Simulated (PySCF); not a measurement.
## Excited-state calculation, with input and output: C₅H₃F₃OS

The run: excited-state calculation of C₅H₃F₃OS. Method and program: TDDFT WP04/def2-SVPD, vertical, gas phase, core orbitals frozen in the response (PySCF 2.14.0).

Some settings of this run were made unusual or wrong on purpose. The geometry comes from this level: GFN2-xTB.

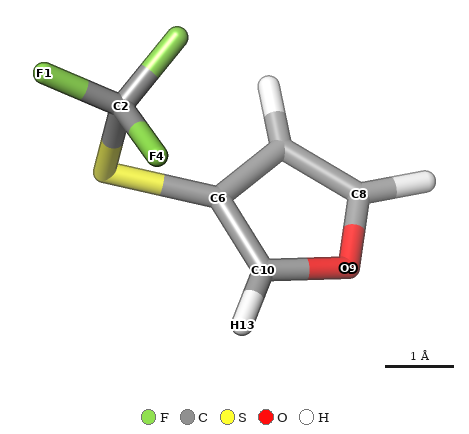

*The structure as given in the input (stick view, seen at a tilt; atoms are numbered from 1 in the order of the input).*

Bond lengths as drawn: C–C 1.36 to 1.42 Å, C–F 1.33 to 1.34 Å, C–H 1.07 Å, C–O 1.33 to 1.34 Å and C–S 1.77 to 1.83 Å.

### Input file
```
{"job": {"kind": "uv", "xc": "WP04", "basis": "def2-SVPD", "nstates": 6, "ntriplets": 0, "tda": false, "scf": {"damp": 2.0, "max_cycle": 53}}, "charge": 0, "multiplicity": 1}
F      3.530871    -0.590636     0.228560
C      2.284464    -0.148203     0.127403
F      1.979927     0.480927     1.264604
F      2.255516     0.774251    -0.839497
S      1.134936    -1.527614    -0.220342
C     -0.336402    -0.551161    -0.209965
C     -1.169660    -0.273838     0.906102
C     -2.161185     0.515735     0.417148
O     -1.995948     0.732960    -0.899344
C     -0.894833     0.087602    -1.281756
H     -1.027453    -0.615372     1.909284
H     -3.009211     0.969998     0.888931
H     -0.595411     0.145839    -2.308855
```

The first line tells a small driver script what to run in PySCF; the rest is the geometry in Å.

Machine: 1 CPU thread, shared host.

Command:
```bash
OMP_NUM_THREADS=1 python <driver script> task.json out
```

### What the program printed
```
damping 2.00 in the first 6 cycles
final grid: 129928 points
cycle   1  E = -979.2361854241  dE =  1.928e+00  |g| = 1.316e+00  |ddm| = 7.503e+00
cycle   2  E = -976.6330917507  dE =  2.603e+00  |g| = 3.951e+00  |ddm| = 3.004e+00
cycle   3  E = -954.8115229801  dE =  2.182e+01  |g| = 9.343e+00  |ddm| = 1.794e+01
cycle   4  E = -896.0532958032  dE =  5.876e+01  |g| = 1.525e+01  |ddm| = 1.791e+02
cycle   5  E = -547.9706016451  dE =  3.481e+02  |g| = 1.676e+01  |ddm| = 4.312e+02
cycle   6  E = -555.2170025679  dE = -7.246e+00  |g| = 1.843e+01  |ddm| = 7.662e+02
cycle   7  E = -243.6907369788  dE =  3.115e+02  |g| = 2.349e+01  |ddm| = 8.227e+02
cycle   8  E = -899.4860457442  dE = -6.558e+02  |g| = 1.219e+01  |ddm| = 5.830e+02
cycle   9  E = -813.0427135169  dE =  8.644e+01  |g| = 1.720e+01  |ddm| = 1.176e+02
cycle  10  E = -941.3943001353  dE = -1.284e+02  |g| = 9.031e+00  |ddm| = 8.991e+01
cycle  11  E = -972.8360382526  dE = -3.144e+01  |g| = 5.219e+00  |ddm| = 1.923e+01
cycle  12  E = -969.4049947932  dE =  3.431e+00  |g| = 4.859e+00  |ddm| = 9.289e+00
cycle  13  E = -978.4828383114  dE = -9.078e+00  |g| = 2.141e+00  |ddm| = 6.955e+00
cycle  14  E = -979.3060429164  dE = -8.232e-01  |g| = 9.596e-01  |ddm| = 4.082e+00
cycle  15  E = -979.3514824754  dE = -4.544e-02  |g| = 8.555e-01  |ddm| = 2.598e+00
cycle  16  E = -979.5253747697  dE = -1.739e-01  |g| = 2.409e-01  |ddm| = 1.404e+00
cycle  17  E = -979.5345556261  dE = -9.181e-03  |g| = 9.883e-02  |ddm| = 3.867e-01
cycle  18  E = -979.5367965718  dE = -2.241e-03  |g| = 3.098e-02  |ddm| = 2.039e-01
cycle  19  E = -979.5369870483  dE = -1.905e-04  |g| = 1.373e-02  |ddm| = 5.827e-02
cycle  20  E = -979.5370306241  dE = -4.358e-05  |g| = 3.793e-03  |ddm| = 2.437e-02
cycle  21  E = -979.5370338380  dE = -3.214e-06  |g| = 6.402e-04  |ddm| = 6.421e-03
cycle  22  E = -979.5370339187  dE = -8.068e-08  |g| = 2.028e-04  |ddm| = 1.999e-03
cycle  23  E = -979.5370339276  dE = -8.933e-09  |g| = 5.836e-05  |ddm| = 4.747e-04
cycle  24  E = -979.5370339283  dE = -6.580e-10  |g| = 2.770e-05  |ddm| = 2.201e-04
converged SCF energy = -979.5370339283

Static polarisability (au): isotropic 76.934, principal 60.459 72.833 97.509

Singlet excitations
state   eV       nm        f      main configurations
  1   5.3618    231.2   0.00051   H-1->L 0.94
  2   5.4666    226.8   0.02726   H->L 0.69, H->L+1 0.23
  3   6.1135    202.8   0.00106   H-1->L+1 0.93
  4   6.2345    198.9   0.10228   H->L+1 0.62, H->L 0.22, H->L+2 0.12
  5   6.4161    193.2   0.00862   H-2->L 0.53, H->L+2 0.39
  6   6.9221    179.1   0.16432   H-2->L+1 0.35, H->L+2 0.26, H-2->L 0.24
```

### What the run reported

```csv
quantity,value
outcome,converged
total energy,−979.537034 hartree
HOMO,−8.42 eV
LUMO,−2.89 eV
dipole moment,2.15 D
mean polarisability,76.93 a.u.
lowest excitation,5.36 eV
wall time,61 s
peak memory,1 GiB
```

Some settings of this run were drawn to be unusual or wrong. It converged; results that depend on the unusual settings are not reference values.

Hardware: one thread of Arm Neoverse V2. The machine was shared with other jobs.
